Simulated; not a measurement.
**Phonon calculation of Zr₃SnO₈ (part 1 of 2)**

Zr₃SnO₈ (Pmm2, 12 atoms in the cell), computed with DFT, PBEsol, plane waves, PAW, no spin polarisation.

The structure was built on a prototype by a generator; it need not be a known phase. The geometry comes from this level: PBEsol.

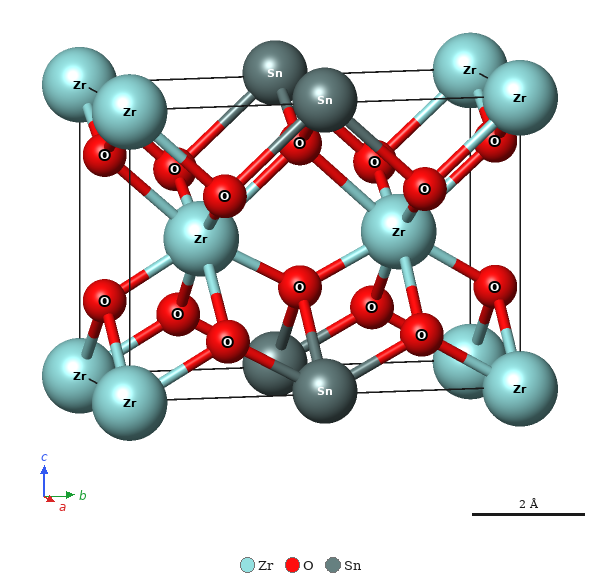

The structure (ball-and-stick view of the cell of the calculation, seen slightly off an axis). An atom can appear more than once, as a periodic image.

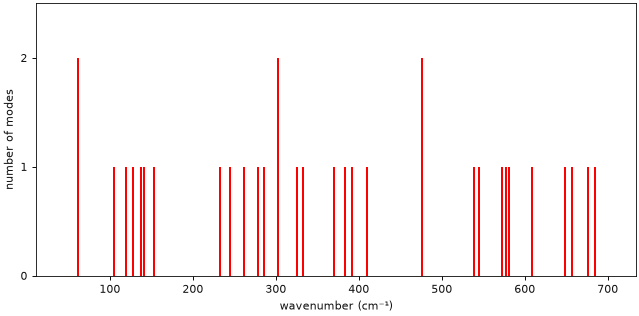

Optical phonons at the zone centre (no LO–TO term); neighbouring modes closer than 3 cm⁻¹ are counted in one stick. 33 modes from 60 to 684 cm⁻¹, none imaginary.

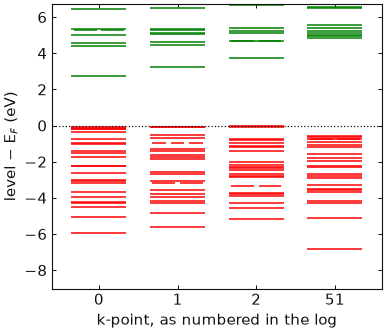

Kohn–Sham levels near the Fermi level (dotted) at the few k-points that the log prints; levels within 0.02 eV of each other stand side by side. Among these points the highest filled and lowest empty levels are 2.78 eV apart; the gap on the full mesh, 2.75 eV, has an edge at a point that isn't printed.

These pictures come from the run below.

### The input
```yaml
crystal:
  lattice:
    - [3.5615089788, 0.0, 0.0]
    - [0.0, 7.208835257, 0.0]
    - [0.0, 0.0, 5.2531233058]
  atoms:
    - { symbol: Zr, position: [0.5, 0.2473560871, 0.4990779049] }
    - { symbol: Zr, position: [0.0, 0.0, -0.0064441903] }
    - { symbol: O, position: [0.5, 0.0, 0.2972760618] }
    - { symbol: O, position: [0.0, 0.2518715792, 0.1918894331] }
    - { symbol: O, position: [0.0, 0.2440195616, 0.6919707673] }
    - { symbol: O, position: [0.5, 0.0, 0.7989583077] }
    - { symbol: Zr, position: [0.5, 0.7526439129, 0.4990779049] }
    - { symbol: Sn, position: [0.0, 0.5, 0.0098630243] }
    - { symbol: O, position: [0.5, 0.5, 0.3202507158] }
    - { symbol: O, position: [0.0, 0.7481284208, 0.1918894331] }
    - { symbol: O, position: [0.0, 0.7559804384, 0.6919707673] }
    - { symbol: O, position: [0.5, 0.5, 0.8142198699] }
kpoints:
  mp_grid: { grid: [6, 4, 4] }
hamiltonian:
  xc: pbesol
scf:
  occupations: { method: fixed }
phonons:
  method: dfpt
  dielectric: true
  qpoints: [[0, 0, 0]]
  rigid_motions: translations
```

### What the program printed
```
Engine: dft, x86_64-unknown-linux-gnu
Pseudopotentials: kind: paw
Pseudopotential: Zr, paw, valence charge 12, recommended cutoff 420 eV (normal), Zr.paw
Pseudopotential: O, paw, valence charge 6, recommended cutoff 420 eV (normal), O.paw
Pseudopotential: Sn, paw, valence charge 14, recommended cutoff 420 eV (normal), Sn.paw
Functional definition: PBEsol
  exchange = pbesol_x
  correlation = pbesol_c
Crystal: 12 atoms, lattice volume = 134.870 Å³
Basis set: ecut = 420 eV, 2611 PW (Γ), exchange–correlation on 48×100×72 points (8 copies of the dense FFT grid, shifted against one another)
Bands: 61, of which v1, the nominal top of the filled ones, is band 49 counted from 1 (48 counted from 0)
Symmetry: 4 space group operations
k-points: 52 of 96 (irreducible under 1 space group operation, time reversal used)
Non-local potential: Zr, projectors of the file, l = 0: 3, l = 1: 2, l = 2: 2, l = 3: 2
Non-local potential: O, projectors of the file, l = 0: 2, l = 1: 2, l = 2: 1
Non-local potential: Sn, projectors of the file, l = 0: 2, l = 1: 2, l = 2: 2, l = 3: 2
PAW form: soft (Blöchl's): semilocal exchange-correlation on the pseudo side does not see the compensation charge
PAW frozen core: Zr, regenerated for the run's functional, and the local potential with it (the file was generated under x = pbe(κ = 0.804, μ = 0.2195149727645171), c = pbe(β = 0.06672455060314922))
PAW frozen core: O, regenerated for the run's functional, and the local potential with it (the file was generated under x = pbe(κ = 0.804, μ = 0.2195149727645171), c = pbe(β = 0.06672455060314922))
PAW frozen core: Sn, regenerated for the run's functional, and the local potential with it (the file was generated under x = pbe(κ = 0.804, μ = 0.2195149727645171), c = pbe(β = 0.06672455060314922))
PAW one-centre angular grid: Zr, 590 points (default); XC on 64 Gauss nodes
PAW one-centre angular grid: O, 110 points (default); XC on 64 Gauss nodes
PAW one-centre angular grid: Sn, 590 points (default); XC on 64 Gauss nodes
Initial density: superposition of atomic densities (neutral atoms: chi_scale 0, normalization atom), corrected by the library's trained network
Initial wavefunctions: pseudopotential atomic-orbital guess
Functional: x = pbesol(κ = 0.804, μ = 0.12345679012345678), c = pbesol(β = 0.046)
SCF iter   1: F=—  HF=-22838.204664 eV  |F-HF|=—  |Δ(HF+E_count)|=         —  Δρ=1.82e-2  dr2=3.62e-1  ethr=1.77e-3  ⟨swp⟩=4.9  Hψ=10254  notcnv=0  defer=444
preconditioner: auto → Resta (q_TF=auto, 2.587 Å⁻¹)  ε∞=4.3  [insulator: Δε(μ)=2.635 eV  Ē_g=17.011 eV  n_scr=42 (ndim 8)  ℏωp=30.7 eV  f_vac=0.020  ε∞_Penn≈4.3]
SCF iter   2: F=—  HF=-22838.118623 eV  |F-HF|=—  |Δ(HF+E_count)|=   8.60e-2  Δρ=4.48e-3  dr2=1.54e-2  ethr=3.70e-4  ⟨swp⟩=2.0  Hψ=5095  notcnv=0  defer=509
SCF iter   3: F=—  HF=-22838.115760 eV  |F-HF|=—  |Δ(HF+E_count)|=   2.86e-3  Δρ=1.84e-3  dr2=2.62e-3  ethr=1.58e-5  ⟨swp⟩=2.0  Hψ=4520  notcnv=0  defer=520
SCF iter   4: F=—  HF=-22838.115792 eV  |F-HF|=—  |Δ(HF+E_count)|=   3.19e-5  Δρ=5.70e-4  dr2=3.94e-4  ethr=2.67e-6  ⟨swp⟩=2.0  Hψ=4993  notcnv=0  defer=520
SCF iter   5: F=—  HF=-22838.115438 eV  |F-HF|=—  |Δ(HF+E_count)|=   3.55e-4  Δρ=1.93e-4  dr2=4.90e-5  ethr=4.02e-7  ⟨swp⟩=2.0  Hψ=4459  notcnv=0  defer=217
SCF iter   6: F=—  HF=-22838.115444 eV  |F-HF|=—  |Δ(HF+E_count)|=   6.14e-6  Δρ=5.53e-5  dr2=4.65e-6  ethr=5.00e-8  ⟨swp⟩=2.0  Hψ=4144  notcnv=0  defer=208
SCF iter   7: F=—  HF=-22838.115809 eV  |F-HF|=—  |Δ(HF+E_count)|=   3.66e-4  Δρ=4.51e-5  dr2=2.40e-6  ethr=4.75e-9  ⟨swp⟩=2.0  Hψ=4624  notcnv=0  defer=209
SCF iter   8: F=—  HF=-22838.115809 eV  |F-HF|=—  |Δ(HF+E_count)|=   1.75e-7  Δρ=9.88e-6  dr2=1.04e-7  ethr=2.45e-9  ⟨swp⟩=2.0  Hψ=4533  notcnv=0  defer=209
SCF iter   9: F=—  HF=-22838.115809 eV  |F-HF|=—  |Δ(HF+E_count)|=   6.95e-8  Δρ=2.00e-6  dr2=4.48e-9  ethr=1.06e-10  ⟨swp⟩=2.0  Hψ=4465  notcnv=0  defer=209
SCF iter  10: F=—  HF=-22838.115809 eV  |F-HF|=—  |Δ(HF+E_count)|=   4.85e-9  Δρ=1.13e-6  dr2=1.34e-9  ethr=4.57e-12  ⟨swp⟩=2.0  Hψ=4826  notcnv=0  defer=209
SCF iter  11: F=—  HF=-22838.115809 eV  |F-HF|=—  |Δ(HF+E_count)|=  4.37e-11  Δρ=4.15e-7  dr2=1.92e-10  ethr=1.37e-12  ⟨swp⟩=2.0  Hψ=4625  notcnv=0  defer=209
SCF iter  12: F=-22838.115809 eV  HF=-22838.115809 eV  |F-HF|=0.00e0  |Δ(HF+E_count)|=  1.46e-11  Δρ=8.62e-8  dr2=9.27e-12  ethr=1.00e-12  ⟨swp⟩=13.4  Hψ=17761  notcnv=0
SCF 1 converged in 12 iterations: F = -22838.115809 eV  dr2 = 9.27e-12
  greatest PAW one-centre occupation: 0.996 electrons in one spin orbital (limit 2), on the Zr atom at site 6 (counted from 0), in its partial waves of l = 0
the response reads at least the filled bands of the reference SCF and the lowest empty band at each k-point, and that SCF's band table does not vouch for those bands. The notice of the band table in this run's record says why
NSCF: frozen V_eff on 36 k-points
NSCF: frozen V_eff on 36 k-points
DFPT response loops at q = (0, 0, 0) (fractional): preconditioner auto → Resta (q_TF=auto, 2.587 Å⁻¹)  ε∞=4.7 (no band partly filled); β = 1.00, the filter's whole step (`scf.mixing.beta` (0.50) is not read by the response loops at its default; to damp them type it under 1.00, their step now; it binds the ground state too); Anderson in place of MSR1; while a model of the screening serves, it and β = 1 on shorter waves in the place of filter and β
DFPT response loops at Γ: preconditioner auto → Resta (q_TF=auto, 2.587 Å⁻¹)  ε∞=4.7 (no band partly filled); β = 1.00, the filter's whole step (`scf.mixing.beta` (0.50) is not read by the response loops at its default; to damp them type it under 1.00, their step now; it binds the ground state too); Broyden in place of MSR1
── the response to a field inside a basis, on 6×4×4 k-points: an SCF that follows is theirs, and a resumed run solves both again ──
Bands: 50, of which v1, the nominal top of the filled ones, is band 49 counted from 1 (48 counted from 0)
k-points: 12 of 96 (time reversal used)
Initial density: handed on by an earlier stage of this run
Initial wavefunctions: pseudopotential atomic-orbital guess (no wavefunctions were taken with the density)
Eigensolver: Dense (12 Hₖ)
SCF iter   1: F=—  HF=-22837.937341 eV  |F-HF|=—  |Δ(HF+E_count)|=         —  Δρ=7.31e-4  dr2=1.76e-4  ethr=1.00e-1
preconditioner: auto → Resta (q_TF=auto, 2.587 Å⁻¹)  ε∞=5.1  [insulator: Δε(μ)=3.216 eV  Ē_g=15.121 eV  n_scr=42 (ndim 8)  ℏωp=30.7 eV  f_vac=0.018  ε∞_Penn≈5.1]
SCF iter   2: F=—  HF=-22837.937390 eV  |F-HF|=—  |Δ(HF+E_count)|=   4.90e-5  Δρ=3.43e-4  dr2=5.23e-5  ethr=1.80e-7
SCF iter   3: F=—  HF=-22837.937413 eV  |F-HF|=—  |Δ(HF+E_count)|=   2.31e-5  Δρ=1.55e-4  dr2=9.48e-6  ethr=5.34e-8
SCF iter   4: F=—  HF=-22837.937418 eV  |F-HF|=—  |Δ(HF+E_count)|=   5.15e-6  Δρ=1.99e-5  dr2=4.68e-7  ethr=9.67e-9
SCF iter   5: F=—  HF=-22837.937418 eV  |F-HF|=—  |Δ(HF+E_count)|=   6.27e-8  Δρ=1.40e-5  dr2=2.41e-7  ethr=4.77e-10
SCF iter   6: F=-22837.937418 eV  HF=-22837.937418 eV  |F-HF|=7.20e-9  |Δ(HF+E_count)|=   2.10e-8  Δρ=3.03e-6  dr2=1.47e-8  ethr=2.46e-10
SCF 1 converged in 6 iterations: F = -22837.937418 eV  dr2 = 1.47e-8
DFPT response loops at Γ: preconditioner auto → Resta (q_TF=auto, 2.587 Å⁻¹)  ε∞=4.3 (no band partly filled); β = 1.00, the filter's whole step (`scf.mixing.beta` (0.50) is not read by the response loops at its default; to damp them type it under 1.00, their step now; it binds the ground state too); Broyden in place of MSR1
WARN: field response: ε∞ stands inside a basis, on 6×4×4 points; the force constants stand on the 6×4×4 k-mesh, whose period is 13.75 times the interband length at k = (0.0000, 0.0000, 0.0000), direct gap 2.824 eV, under 14: take them and everything formed from them as unconverged, and compare with a denser kpoints.mp_grid
SCF converged after 12 iterations
Free energy (F): -22838.115809 eV
Harris-Foulkes:  -22838.115809 eV  (|F-HF|=0.00e0)
Internal energy: -22838.115809 eV  (E = F + TS)
E sigma→0 (E₀):  -22838.115809 eV
Fermi energy:    10.835437 eV
--- Per-component energies (eV) ---
  E_band       = -250.306647
  E_kinetic    = 2599.726261
  E_local      = -4784.666479  (includes V_loc(G=0)·N_el)
  E_nonlocal   = 590.802957
  E_hartree    = 1831.635619
  E_xc         = -1448.149022
  E_vxc        = -1423.084071  (∫ρ·V_xc dr)
  E_paw        = -13991.147157  (= ΣΔE_a)
  E_vpaw       = -896.376605  (= ΣTr[D̂ρ^β])
  E_aug_tail   = 0.020011  (compensation charges beyond the density's cutoff)
  E_ewald      = -7637.402304
  E_core_change = 1.064304  (= ΣΔE_core)
  E_smearing   = -0.000000  (= −TS)
  E_closure    = 0.000000  (closes the sum)
  Σ components = -22838.115809   (vs F -22838.115809, Δ=0.00e0)
--- Band table (eV; the first three rows and the last of 52) ---
  k-point 0: bands = ["-36.4231", "-36.2485", "-36.2331", "-14.9094", "-14.7917", "-14.6715", "-14.4928", "-14.4642", "-14.3928", "-14.2875", "-14.2723", "-14.2702", "-9.4646", "-9.1993", "-9.0138", "-8.9948", "-8.8432", "-7.1170", "-5.7154", "-5.6739", "-5.1394", "-4.9955", "-4.7866", "-4.7319", "-4.5150", "4.8691", "5.7703", "6.3166", "6.5334", "6.5888", "6.9005", "7.1755", "7.6564", "7.7666", "7.8332", "8.1911", "8.5845", "8.6234", "9.1206", "9.3058", "9.4168", "9.8335", "9.8835", "10.1135", "10.4659", "10.6230", "10.6596", "10.7103", "10.7616", "13.5852", "15.2582", "15.4340", "15.8347", "16.1213", "16.1297", "16.2075", "17.2925", "18.0339", "18.0637", "18.4188", "18.7517"]
```

The PBEsol phonon run behind this took 59 s of wall time on one NVIDIA H100 GPU, with 2 threads of AMD EPYC 7R13 (Zen 3). The host was shared with other jobs. The program was a development build.
